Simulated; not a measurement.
Below: the electronic bands of (10,0) C nanotube.

Method: DFT PBE, plane waves, PAW; bands of a perfect wire. Run with cutoff 420 eV, 1×1×19 k-mesh, Fermi-Dirac occupations, smearing width 0.05 eV, PAW set soft 2. The program's warnings: xc potential rough in thin density.

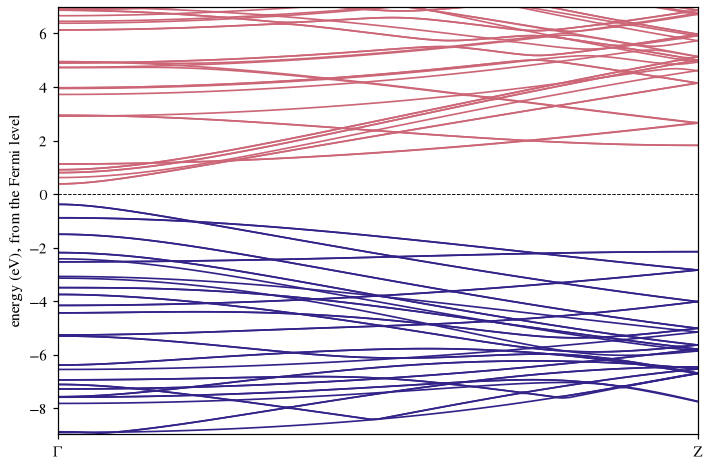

Electronic bands along the path; lines of filled and empty bands in two colours.

Q: What does this show?

On this path the gap is direct, 0.76 eV, with the valence top at Γ and the conduction bottom at Γ. The 160 valence electrons fill 80 bands exactly, which allows a gap.

The run (SCF, bands and DOS, PBE, C, 40 atoms, k-mesh 1×1×19, cutoff 420 eV) took 2.7 min on 4 threads of Arm Neoverse V2, shared host.

[Hosts, paths, dates, database ids (printed as entryN), source tags and the programs' standing remarks are cut or masked in the printed files.]
